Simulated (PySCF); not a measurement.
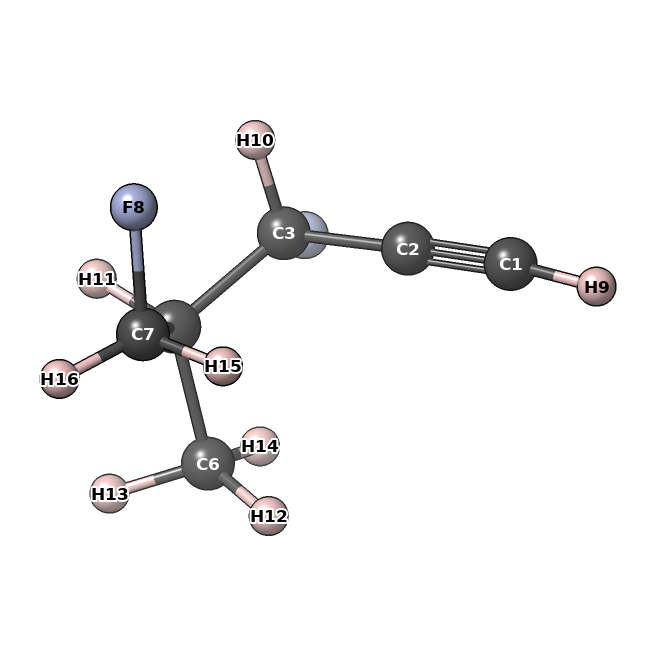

C5 lies behind C7. The molecule seen a little off the C7–C5 bond, C7 in front. Depth is shown by fading: the farther an atom, the more it takes the colour of the background. Geometry: a frame of a GFN2-xTB molecular-dynamics simulation, not a minimum.

What is the torsion angle F8–C7–C5–C3? The sign is positive where the front bond must turn clockwise to cover the back bond.

Answer. 47°, synclinal (gauche). The bonds about C7–C5 are staggered.

Time and hardware: the PBE0/pcSseg-1 NMR shielding run behind this (16 atoms in its input) took 55 s on one thread (processor not recorded).
